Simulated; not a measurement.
# CaGe2N3: from a guess to a relaxed structure, part 2 of 4

Aim: relax a trial structure of CaGe2N3 and see where it ends.

DFT PBE, scalar-relativistic, plane waves, PAW. Earlier steps stand in the parts before.

## (3) A loose first relaxation

Contents of input.yaml:

```yaml
crystal:
  lattice:
    - [3.86918039, 0.0, 0.0]
    - [-1.93459019, 3.35080851, 0.0]
    - [0.0, 0.0, 5.40225176]
  atoms:
    - { symbol: Ca, position: [0.0, 0.0, 0.5] }
    - { symbol: Ge, position: [0.33333333, 0.66666667, 0.5] }
    - { symbol: Ge, position: [0.66666667, 0.33333333, 0.5] }
    - { symbol: "N", position: [0.0, 0.0, 0.0] }
    - { symbol: "N", position: [0.33333333, 0.66666667, 0.0] }
    - { symbol: "N", position: [0.66666667, 0.33333333, 0.0] }
basis:
  ecutwfc: 420
kpoints:
  mp_grid: { grid: [6, 6, 4] }
hamiltonian:
  xc: pbe
scf:
  occupations: { method: gaussian, width: 0.1 }
  lower_state_search: "off"
output:
  forces: true
  stress: true
  eigenvalues: true
relax:
  adjacent_minimum: "off"
  f_tol: 0.04
  max_steps: 70
  cell: { stress_tol: 0.4 }
```

Run with:

```console
dft run input.yaml --threads 1 --pin off --max-ram 2560MiB --backend cpu --events-out ev --progress --plain --runs-dir out
```

The log of the run:

```text
Warning: RAYON_NUM_THREADS=1 ignored (pool sized by the plan → 1); use --threads N
Engine: dft, aarch64-unknown-linux-gnu
Pseudopotentials: kind: paw
Pseudopotential: Ca, paw, valence charge 10, recommended cutoff 420 eV (normal), Ca.paw
Pseudopotential: Ge, paw, valence charge 14, recommended cutoff 420 eV (normal), Ge.paw
Pseudopotential: N, paw, valence charge 5, recommended cutoff 420 eV (normal), N.paw
Functional definition: PBE
  parameter kappa = 0.804
  parameter beta = 0.06672455060314922
  exchange = pbe_x(kappa = kappa, mu = beta*pi^2/3)
  correlation = pbe_c(beta = beta)
Crystal: 6 atoms, lattice volume = 70.040 Å³
Basis set: ecut = 420 eV, 1351 PW (Γ), exchange–correlation on 54×54×80 points (8 copies of the dense FFT grid, shifted against one another)
Bands: 33, of which v1, the nominal top of the filled ones, is band 27 counted from 1 (26 counted from 0)
Symmetry: 24 space group operations
Space group: P6/mmm (ITA 191), of the structure as read, at distance tolerance 4.1e-5 Å
k-points: 21 of 144
Non-local potential: Ca, projectors of the file, l = 0: 3, l = 1: 2, l = 2: 2
Non-local potential: Ge, projectors of the file, l = 0: 2, l = 1: 2, l = 2: 3, l = 3: 1
Non-local potential: N, projectors of the file, l = 0: 2, l = 1: 2, l = 2: 1
PAW form: soft (Blöchl's): semilocal exchange-correlation on the pseudo side does not see the compensation charge
PAW one-centre angular grid: Ca, 110 points (default); XC on 64 Gauss nodes
PAW one-centre angular grid: Ge, 590 points (default); XC on 64 Gauss nodes
PAW one-centre angular grid: N, 110 points (default); XC on 64 Gauss nodes
Initial density: superposition of atomic densities (neutral atoms: chi_scale 0, normalization atom), corrected by the library's trained network
Initial wavefunctions: pseudopotential atomic-orbital guess
Functional: x = pbe(κ = 0.804, μ = 0.2195149727645171), c = pbe(β = 0.06672455060314922)
SCF iter   1: F=—  HF=-11537.286959 eV  |F-HF|=—  |Δ(HF+E_count)|=         —  Δρ=2.05e-2  dr2=9.06e-1  ethr=1.77e-3  ⟨swp⟩=6.6  Hψ=3003  notcnv=0
preconditioner: auto → Kerker (q_TF=auto, 2.604 Å⁻¹)  [metal: Δε(μ)=0.072 eV  Ē_g=17.706 eV  σ=0.100 eV  W_gap=0.38  n_scr=22 (ndim 8)  ℏωp=31.7 eV  f_vac=0.000  D(μ)=5.58/eV (n_scr^D=60)]
SCF iter   2: F=—  HF=-11537.218616 eV  |F-HF|=—  |Δ(HF+E_count)|=   6.83e-2  Δρ=8.00e-3  dr2=1.57e-1  ethr=1.71e-3  ⟨swp⟩=2.0  Hψ=911  notcnv=0  defer=8
SCF iter   3: F=—  HF=-11537.203151 eV  |F-HF|=—  |Δ(HF+E_count)|=   1.55e-2  Δρ=2.58e-3  dr2=1.00e-2  ethr=2.96e-4  ⟨swp⟩=1.1  Hψ=669  notcnv=0  defer=13
SCF iter   4: F=—  HF=-11537.201179 eV  |F-HF|=—  |Δ(HF+E_count)|=   1.97e-3  Δρ=5.59e-4  dr2=3.44e-4  ethr=1.89e-5  ⟨swp⟩=2.1  Hψ=876  notcnv=0  defer=13
SCF iter   5: F=—  HF=-11537.201093 eV  |F-HF|=—  |Δ(HF+E_count)|=   8.58e-5  Δρ=3.28e-4  dr2=8.14e-5  ethr=6.50e-7  ⟨swp⟩=2.0  Hψ=1055  notcnv=0  defer=12
SCF iter   6: F=—  HF=-11537.201038 eV  |F-HF|=—  |Δ(HF+E_count)|=   5.54e-5  Δρ=1.27e-4  dr2=9.15e-6  ethr=1.54e-7  ⟨swp⟩=2.0  Hψ=1197  notcnv=0  defer=11
SCF iter   7: F=—  HF=-11537.201039 eV  |F-HF|=—  |Δ(HF+E_count)|=   8.84e-7  Δρ=2.89e-5  dr2=4.71e-7  ethr=1.73e-8  ⟨swp⟩=2.0  Hψ=1210  notcnv=0  defer=11
SCF iter   8: F=—  HF=-11537.201039 eV  |F-HF|=—  |Δ(HF+E_count)|=   2.20e-7  Δρ=9.72e-6  dr2=1.01e-7  ethr=1.89e-10  ⟨swp⟩=7.9  Hψ=2895  notcnv=0
SCF iter   9: F=-11537.201039 eV  HF=-11537.201039 eV  |F-HF|=2.34e-9  |Δ(HF+E_count)|=   6.00e-9  Δρ=2.02e-6  dr2=4.28e-9  ethr=1.89e-10  ⟨swp⟩=3.3  Hψ=1923  notcnv=0
SCF 1 converged in 9 iterations: F = -11537.201039 eV  dr2 = 4.28e-9
relax step   1: F+E_penalty+E_count = -11537.20103883 eV  Δ(F+E_penalty+E_count) = +0.000e0 eV  max|allowed force component| = 1.276e-16 eV/Å  Δτ_max = 0.0000 Å  P = +54.680 GPa  Ω = 70.040 Å³  (9 SCF iters, dr2 threshold 1.00e-7 eV, accepted)
[... from here on, the SCF cycles and remarks between the steps are left out ...]
relax step   2: F+E_penalty+E_count = -11540.89695138 eV  Δ(F+E_penalty+E_count) = -3.696e0 eV  max|allowed force component| = 1.758e-16 eV/Å  Δτ_max = 0.0000 Å  P = +31.361 GPa  Ω = 75.149 Å³  energy of the carried Pulay correction = -1.094e-2 eV  (10 SCF iters, dr2 threshold 6.00e-7 eV, accepted)
relax step   3: F+E_penalty+E_count = -11543.76760218 eV  Δ(F+E_penalty+E_count) = -2.871e0 eV  max|allowed force component| = 2.417e-16 eV/Å  Δτ_max = 0.0000 Å  P = +17.476 GPa  Ω = 77.659 Å³  energy of the carried Pulay correction = -1.425e-2 eV  (8 SCF iters, dr2 threshold 6.00e-7 eV, accepted)
relax step   4: F+E_penalty+E_count = -11545.60704676 eV  Δ(F+E_penalty+E_count) = -1.839e0 eV  max|allowed force component| = 2.776e-16 eV/Å  Δτ_max = 0.0000 Å  P = +11.071 GPa  Ω = 78.298 Å³  energy of the carried Pulay correction = -1.334e-2 eV  (8 SCF iters, dr2 threshold 6.00e-7 eV, accepted)
relax step   5: F+E_penalty+E_count = -11546.84098990 eV  Δ(F+E_penalty+E_count) = -1.234e0 eV  max|allowed force component| = 1.707e-16 eV/Å  Δτ_max = 0.0000 Å  P = +8.678 GPa  Ω = 77.950 Å³  energy of the carried Pulay correction = -1.032e-2 eV  (7 SCF iters, dr2 threshold 6.00e-7 eV, accepted)
relax step   6: F+E_penalty+E_count = -11547.38931208 eV  Δ(F+E_penalty+E_count) = -5.483e-1 eV  max|allowed force component| = 1.775e-16 eV/Å  Δτ_max = 0.0000 Å  P = +5.176 GPa  Ω = 79.645 Å³  energy of the carried Pulay correction = -1.144e-2 eV  (8 SCF iters, dr2 threshold 6.00e-7 eV, accepted)
relax step   7: F+E_penalty+E_count = -11547.43194432 eV  Δ(F+E_penalty+E_count) = -4.263e-2 eV  max|allowed force component| = 1.908e-16 eV/Å  Δτ_max = 0.0000 Å  P = +0.244 GPa  Ω = 82.431 Å³  energy of the carried Pulay correction = -1.741e-2 eV  (7 SCF iters, dr2 threshold 6.00e-7 eV, accepted)
relax step   8: F+E_penalty+E_count = -11547.43281859 eV  Δ(F+E_penalty+E_count) = -8.743e-4 eV  max|allowed force component| = 1.415e-16 eV/Å  Δτ_max = 0.0000 Å  P = -0.062 GPa  Ω = 82.580 Å³  energy of the carried Pulay correction = -1.763e-2 eV  (6 SCF iters, dr2 threshold 6.00e-7 eV, accepted)
relax step   9: F+E_penalty+E_count = -11547.43384520 eV  Δ(F+E_penalty+E_count) = -1.027e-3 eV  max|allowed force component| = 1.750e-16 eV/Å  Δτ_max = 0.0000 Å  P = -0.192 GPa  Ω = 82.579 Å³  energy of the carried Pulay correction = -1.745e-2 eV  (7 SCF iters, dr2 threshold 6.00e-7 eV, accepted)
relax step  10: F+E_penalty+E_count = -11548.10340047 eV  Δ(F+E_penalty+E_count) = -6.696e-1 eV  max|allowed force component| = 1.415e-16 eV/Å  Δτ_max = 0.0000 Å  P = +7.341 GPa  Ω = 82.579 Å³  stress off target by 1.16e1 GPa  SCF on the basis re-selected at this cell (its energy is not comparable with the rows above)  (8 SCF iters)
relax step  11: F+E_penalty+E_count = -11548.44148317 eV  Δ(F+E_penalty+E_count) = -3.381e-1 eV  max|allowed force component| = 1.203e-16 eV/Å  Δτ_max = 0.0000 Å  P = +10.402 GPa  Ω = 84.185 Å³  energy of the carried Pulay correction = -3.372e-3 eV  (8 SCF iters, dr2 threshold 6.00e-7 eV, accepted)
relax step  12: F+E_penalty+E_count = -11548.73630970 eV  Δ(F+E_penalty+E_count) = -2.948e-1 eV  max|allowed force component| = 1.658e-16 eV/Å  Δτ_max = 0.0000 Å  P = +4.200 GPa  Ω = 91.117 Å³  energy of the carried Pulay correction = -2.643e-2 eV  (7 SCF iters, dr2 threshold 6.00e-7 eV, accepted)
relax step  13: F+E_penalty+E_count = -11548.89663117 eV  Δ(F+E_penalty+E_count) = -1.603e-1 eV  max|allowed force component| = 1.122e-16 eV/Å  Δτ_max = 0.0000 Å  P = +1.546 GPa  Ω = 97.270 Å³  energy of the carried Pulay correction = -5.460e-2 eV  (7 SCF iters, dr2 threshold 6.00e-7 eV, accepted)
relax step  14: F+E_penalty+E_count = -11548.93094144 eV  Δ(F+E_penalty+E_count) = -3.431e-2 eV  max|allowed force component| = 3.778e-17 eV/Å  Δτ_max = 0.0000 Å  P = -0.132 GPa  Ω = 102.623 Å³  energy of the carried Pulay correction = -7.707e-2 eV  (7 SCF iters, dr2 threshold 6.00e-7 eV, accepted)
relax step  15: F+E_penalty+E_count = -11548.93538734 eV  Δ(F+E_penalty+E_count) = -4.446e-3 eV  max|allowed force component| = 2.853e-17 eV/Å  Δτ_max = 0.0000 Å  P = +0.027 GPa  Ω = 102.000 Å³  energy of the carried Pulay correction = -7.456e-2 eV  (6 SCF iters, dr2 threshold 6.00e-7 eV, accepted)
relax step  16: F+E_penalty+E_count = -11549.17331335 eV  Δ(F+E_penalty+E_count) = -2.379e-1 eV  max|allowed force component| = 5.050e-17 eV/Å  Δτ_max = 0.0000 Å  P = +2.212 GPa  Ω = 102.000 Å³  stress off target by 3.26e0 GPa  SCF on the basis re-selected at this cell (its energy is not comparable with the rows above)  (7 SCF iters)
relax step  17: F+E_penalty+E_count = -11549.26559524 eV  Δ(F+E_penalty+E_count) = -9.228e-2 eV  max|allowed force component| = 3.277e-17 eV/Å  Δτ_max = 0.0000 Å  P = +1.200 GPa  Ω = 107.539 Å³  energy of the carried Pulay correction = -1.123e-2 eV  (7 SCF iters, dr2 threshold 6.00e-7 eV, accepted)
relax step  18: F+E_penalty+E_count = -11549.34115833 eV  Δ(F+E_penalty+E_count) = -7.556e-2 eV  max|allowed force component| = 5.320e-17 eV/Å  Δτ_max = 0.0000 Å  P = +0.202 GPa  Ω = 113.510 Å³  energy of the carried Pulay correction = -2.924e-2 eV  (9 SCF iters, dr2 threshold 6.00e-7 eV, accepted)
relax step  19: F+E_penalty+E_count = -11549.44627832 eV  Δ(F+E_penalty+E_count) = -1.051e-1 eV  max|allowed force component| = 2.660e-17 eV/Å  Δτ_max = 0.0000 Å  P = -0.665 GPa  Ω = 118.721 Å³  energy of the carried Pulay correction = -4.790e-2 eV  (9 SCF iters, dr2 threshold 6.00e-7 eV, accepted)
relax step  20: F+E_penalty+E_count = -11549.37169397 eV  Δ(F+E_penalty+E_count) = +7.458e-2 eV  max|allowed force component| = 1.446e-17 eV/Å  Δτ_max = 0.0000 Å  P = +3.348 GPa  Ω = 118.854 Å³  energy of the carried Pulay correction = -4.868e-2 eV  (9 SCF iters, dr2 threshold 6.00e-7 eV, rejected (line search))
relax step  21: F+E_penalty+E_count = -11549.49005234 eV  Δ(F+E_penalty+E_count) = -4.377e-2 eV  max|allowed force component| = 2.005e-17 eV/Å  Δτ_max = 0.0000 Å  P = -0.243 GPa  Ω = 120.594 Å³  energy of the carried Pulay correction = -5.433e-2 eV  (12 SCF iters, accepted)
relax step  22: F+E_penalty+E_count = -11549.47008252 eV  Δ(F+E_penalty+E_count) = +1.997e-2 eV  max|allowed force component| = 3.431e-17 eV/Å  Δτ_max = 0.0000 Å  P = +2.466 GPa  Ω = 114.401 Å³  energy of the carried Pulay correction = -3.280e-2 eV  (9 SCF iters, dr2 threshold 6.00e-7 eV, rejected (line search))
relax step  23: F+E_penalty+E_count = -11549.49329741 eV  Δ(F+E_penalty+E_count) = -3.245e-3 eV  max|allowed force component| = 2.737e-17 eV/Å  Δτ_max = 0.0000 Å  P = +0.019 GPa  Ω = 121.313 Å³  energy of the carried Pulay correction = -5.677e-2 eV  (12 SCF iters, accepted)
relax step  24: F+E_penalty+E_count = -11549.65672684 eV  Δ(F+E_penalty+E_count) = -1.634e-1 eV  max|allowed force component| = 2.506e-17 eV/Å  Δτ_max = 0.0000 Å  P = +1.190 GPa  Ω = 121.313 Å³  stress off target by 1.88e0 GPa  SCF on the basis re-selected at this cell (its energy is not comparable with the rows above)  (9 SCF iters)
relax step  25: F+E_penalty+E_count = -11549.67433894 eV  Δ(F+E_penalty+E_count) = -1.761e-2 eV  max|allowed force component| = 3.643e-17 eV/Å  Δτ_max = 0.0000 Å  P = +0.950 GPa  Ω = 123.237 Å³  energy of the carried Pulay correction = -3.212e-3 eV  (8 SCF iters, dr2 threshold 6.00e-7 eV, accepted)
relax step  26: F+E_penalty+E_count = -11549.69563811 eV  Δ(F+E_penalty+E_count) = -2.130e-2 eV  max|allowed force component| = 1.253e-17 eV/Å  Δτ_max = 0.0000 Å  P = +0.861 GPa  Ω = 125.689 Å³  energy of the carried Pulay correction = -7.990e-3 eV  (9 SCF iters, dr2 threshold 6.00e-7 eV, accepted)
relax step  27: F+E_penalty+E_count = -11549.71477167 eV  Δ(F+E_penalty+E_count) = -1.913e-2 eV  max|allowed force component| = 3.180e-17 eV/Å  Δτ_max = 0.0000 Å  P = +0.591 GPa  Ω = 129.759 Å³  energy of the carried Pulay correction = -1.725e-2 eV  (10 SCF iters, dr2 threshold 6.00e-7 eV, accepted)
relax step  28: F+E_penalty+E_count = -11549.71708270 eV  Δ(F+E_penalty+E_count) = -2.311e-3 eV  max|allowed force component| = 4.414e-17 eV/Å  Δτ_max = 0.0000 Å  P = +0.221 GPa  Ω = 136.158 Å³  energy of the carried Pulay correction = -3.623e-2 eV  (10 SCF iters, dr2 threshold 6.00e-7 eV, accepted)
relax step  29: F+E_penalty+E_count = -11549.70984564 eV  Δ(F+E_penalty+E_count) = +7.237e-3 eV  max|allowed force component| = 3.816e-17 eV/Å  Δτ_max = 0.0000 Å  P = -0.049 GPa  Ω = 138.752 Å³  energy of the carried Pulay correction = -4.480e-2 eV  (10 SCF iters, accepted)
relax step  30: F+E_penalty+E_count = -11549.77348389 eV  Δ(F+E_penalty+E_count) = -6.364e-2 eV  max|allowed force component| = 3.142e-17 eV/Å  Δτ_max = 0.0000 Å  P = +0.207 GPa  Ω = 138.752 Å³  stress off target by 4.29e-1 GPa  SCF on the basis re-selected at this cell (its energy is not comparable with the rows above)  (12 SCF iters)
relax step  31: F+E_penalty+E_count = -11549.77572571 eV  Δ(F+E_penalty+E_count) = -2.242e-3 eV  max|allowed force component| = 2.564e-17 eV/Å  Δτ_max = 0.0000 Å  P = +0.212 GPa  Ω = 141.272 Å³  energy of the carried Pulay correction = -3.932e-3 eV  (9 SCF iters, dr2 threshold 4.59e-7 eV, accepted)
relax step  32: F+E_penalty+E_count = -11549.76917209 eV  Δ(F+E_penalty+E_count) = +6.554e-3 eV  max|allowed force component| = 8.105e-17 eV/Å  Δτ_max = 0.0000 Å  P = +0.187 GPa  Ω = 149.623 Å³  energy of the carried Pulay correction = -2.059e-2 eV  (13 SCF iters, accepted)
relax step  33: F+E_penalty+E_count = -11549.75928574 eV  Δ(F+E_penalty+E_count) = +9.886e-3 eV  max|allowed force component| = 4.549e-17 eV/Å  Δτ_max = 0.0000 Å  P = +0.110 GPa  Ω = 154.213 Å³  energy of the carried Pulay correction = -3.266e-2 eV  (12 SCF iters, accepted)
relax step  34: F+E_penalty+E_count = -11549.79773330 eV  Δ(F+E_penalty+E_count) = -3.845e-2 eV  max|allowed force component| = 4.549e-17 eV/Å  Δτ_max = 0.0000 Å  P = +0.159 GPa  Ω = 154.213 Å³  stress off target by 1.74e-1 GPa  SCF on the basis re-selected at this cell (its energy is not comparable with the rows above)  (11 SCF iters)
basis re-selected at this cell: Δ(F+E_penalty+E_count) = -3.845e-2 eV, ΔP = +0.048 GPa vs the last step (what re-selecting the basis moved, of the pressure what is left beyond the Pulay correction that the steps carried, after the strain that the cell walked since its last selection, with what the two solves' SCF thresholds leave and, on support functions, any second-order correction that the steps lacked; it is no measure of the basis error at this ecutwfc). The dense FFT grid was sized anew with the basis: this SCF ran on 48×48×25 points, the steps before it on 45×45×25, so part of this shift can come from that change (see relax.cell in the input reference). This SCF's stress stands 1.74e-1 GPa from its target on what of the cell is left free (relax.cell.stress_tol is 4.00e-1 GPa) and its largest allowed force component is 4.55e-17 eV/Å (relax.f_tol is 4.00e-2 eV/Å): within both
SCF converged after 11 iterations
Free energy (F): -11549.797733 eV
Harris-Foulkes:  -11549.797733 eV  (|F-HF|=9.46e-10)
Internal energy: -11549.736849 eV  (E = F + TS)
E sigma→0 (E₀):  -11549.767291 eV
Entropy (-TS):   -0.060884 eV (-10.147 meV/atom)
Fermi energy:    2.699914 eV
--- Per-component energies (eV) ---
  E_band       = -692.225128
  E_kinetic    = 878.842581
  E_local      = -7759.200179  (includes V_loc(G=0)·N_el)
  E_nonlocal   = 1040.425100
  E_hartree    = 3204.240229
  E_xc         = -461.203398
  E_vxc        = -519.107955  (∫ρ·V_xc dr)
  E_paw        = -5276.325354  (= ΣΔE_a)
  E_vpaw       = -741.665035  (= ΣTr[D̂ρ^β])
  E_aug_tail   = 0.000628  (compensation charges beyond the density's cutoff)
  E_ewald      = -3176.516456
  E_smearing   = -0.060884  (= −TS)
  E_closure    = -0.000000  (closes the sum)
  Σ components = -11549.797733   (vs F -11549.797733, Δ=0.00e0)
--- Forces (eV/Å), atoms counted from 1 ---
  atom   1  Ca     0.00000000    -0.00000000     0.00000000
  atom   2  Ge    -0.00000000     0.00000000     0.00000000
  atom   3  Ge     0.00000000     0.00000000    -0.00000000
  atom   4  N      0.00000000     0.00000000     0.00000000
  atom   5  N     -0.00000000     0.00000000     0.00000000
  atom   6  N      0.00000000    -0.00000000    -0.00000000
  max |Σ_I F_I| component: 3.24e-17 eV/Å
--- Stress (GPa, compression-positive) ---
        0.173819      -0.000000      -0.000000
       -0.000000       0.173819      -0.000000
       -0.000000      -0.000000       0.127987
  P = ⅓ Tr σ = 0.1585 GPa (1.585 kbar)
--- Band table (eV; the first three rows and the last of 21) ---
  k-point 0: bands = ["-36.1925", "-22.3971", "-22.3959", "-22.3278", "-22.3278", "-22.3264", "-22.3264", "-22.2019", "-22.2019", "-22.2013", "-22.2013", "-18.0165", "-17.2476", "-17.2476", "-12.0091", "-11.8612", "-9.3159", "-2.9792", "-2.9030", "-0.9387", "-0.6110", "-0.6110", "-0.0449", "0.0922", "0.0922", "2.6046", "2.6046", "5.3001", "5.6739", "5.6739", "5.7322", "6.6756", "6.6756"]
[... 3 lines left out ...]
--- Relaxed structure (29 steps of the walk, 27 accepted, 5 SCFs on fresh bases) ---
  F+E_penalty+E_count = -11549.79773330 eV   max|allowed force component| = 4.549e-17 eV/Å   (the final SCF, on the basis selected at the relaxed cell)
  cell:  # Å, volume = 154.2132 Å³
    - [6.943416897313212, -5.180403906899139e-9, 3.796332896594335e-33]
    - [-3.4717084441702446, 6.013175424729571, 8.12155389594275e-33]
    - [1.0390741462250578e-32, 1.640643388776407e-32, 3.693552880860256]
  atoms:
    - { symbol: Ca, position: [7.231890648440383e-34, -2.3393764029121262e-33, 0.5] }
    - { symbol: Ge, position: [0.3333333333333334, 0.6666666666666667, 0.5] }
    - { symbol: Ge, position: [0.6666666666666667, 0.3333333333333334, 0.5] }
    - { symbol: N, position: [-2.2363825495484118e-33, -3.372158600334239e-33, -5.908261988125183e-34] }
    - { symbol: N, position: [0.3333333333333334, 0.6666666666666667, 2.0073530799196402e-34] }
    - { symbol: N, position: [0.6666666666666667, 0.3333333333333334, 4.36548533240678e-34] }
```

Run time: 3.3 min. Hardware: 1 thread of Arm Neoverse V1, shared host; peak memory 0.43 GiB.

Relaxation path:

| step | E - E(step 1) (eV/cell) | largest force component (eV/Å) | pressure (GPa) | volume (Å³) |
| --- | --- | --- | --- | --- |
| 1 | 0.0000 | 0.0000 | 54.68 | 70.04 |
| 2 | -3.6959 | 0.0000 | 31.36 | 75.15 |
| 3 | -6.5666 | 0.0000 | 17.48 | 77.66 |
| 4 | -8.4060 | 0.0000 | 11.07 | 78.30 |
| 5 | -9.6400 | 0.0000 | 8.68 | 77.95 |
| 6 | -10.1883 | 0.0000 | 5.18 | 79.64 |
| 7 | -10.2309 | 0.0000 | 0.24 | 82.43 |
| 8 | -10.2318 | 0.0000 | -0.06 | 82.58 |
| 9 | -10.2328 | 0.0000 | -0.19 | 82.58 |
| 10 | -10.9024 | 0.0000 | 7.34 | 82.58 |
| 11 | -11.2404 | 0.0000 | 10.40 | 84.19 |
| 12 | -11.5353 | 0.0000 | 4.20 | 91.12 |
| 13 | -11.6956 | 0.0000 | 1.55 | 97.27 |
| 14 | -11.7299 | 0.0000 | -0.13 | 102.62 |
| 15 | -11.7343 | 0.0000 | 0.03 | 102.00 |
| 16 | -11.9723 | 0.0000 | 2.21 | 102.00 |
| 17 | -12.0646 | 0.0000 | 1.20 | 107.54 |
| 18 | -12.1401 | 0.0000 | 0.20 | 113.51 |
| 19 | -12.2452 | 0.0000 | -0.66 | 118.72 |
| 20 | -12.1707 | 0.0000 | 3.35 | 118.85 |
| 21 | -12.2890 | 0.0000 | -0.24 | 120.59 |
| 22 | -12.2690 | 0.0000 | 2.47 | 114.40 |
| 23 | -12.2923 | 0.0000 | 0.02 | 121.31 |
| 24 | -12.4557 | 0.0000 | 1.19 | 121.31 |
| 25 | -12.4733 | 0.0000 | 0.95 | 123.24 |
| 26 | -12.4946 | 0.0000 | 0.86 | 125.69 |
| 27 | -12.5137 | 0.0000 | 0.59 | 129.76 |
| 28 | -12.5160 | 0.0000 | 0.22 | 136.16 |
| 29 | -12.5088 | 0.0000 | -0.05 | 138.75 |
| 30 | -12.5724 | 0.0000 | 0.21 | 138.75 |
| 31 | -12.5747 | 0.0000 | 0.21 | 141.27 |
| 32 | -12.5681 | 0.0000 | 0.19 | 149.62 |
| 33 | -12.5582 | 0.0000 | 0.11 | 154.21 |
| 34 | -12.5967 | 0.0000 | 0.16 | 154.21 |

Step 1 is the start. Steps 10, 16, 24, 30, 34 each repeat the geometry before them on a plane-wave basis chosen anew, so the energy can jump there without any move. Steps 20, 22 were tried and not accepted. The walk judges its steps with a correction for the finite basis (Pulay term) that this column leaves out, so accepted steps can climb here and lower ones be refused.

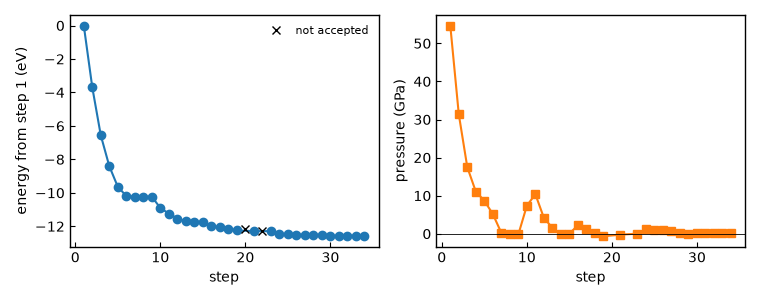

Energy and pressure along the relaxation.

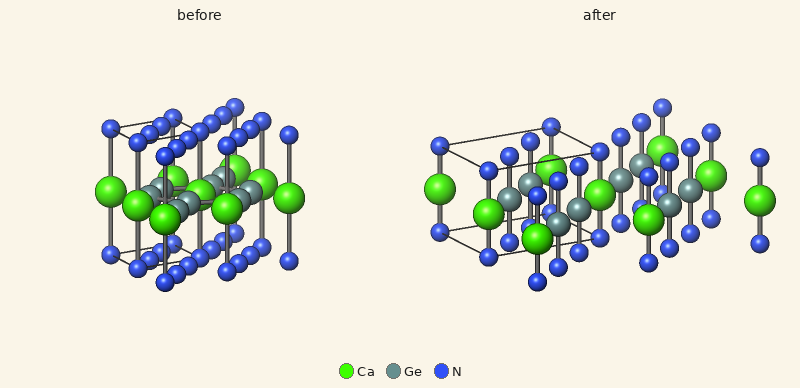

The structure before (left) and after (right) the relaxation, drawn at the same scale.

|  | before | after | change |
| --- | --- | --- | --- |
| a (Å) | 3.869 | 6.943 | +79.5 % |
| b (Å) | 3.869 | 6.943 | +79.5 % |
| c (Å) | 5.402 | 3.694 | -31.6 % |
| volume (Å³/atom) | 11.67 | 25.70 | +120.2 % |
| shortest distance (Å) | 2.234 | 1.847 | -17.3 % |
| space group (0.01 Å) | P6/mmm | P6/mmm | same |

The run keeps the 24 symmetry operations of the start, so it could not have lowered the symmetry.

(Continued in part 3 of 4.)
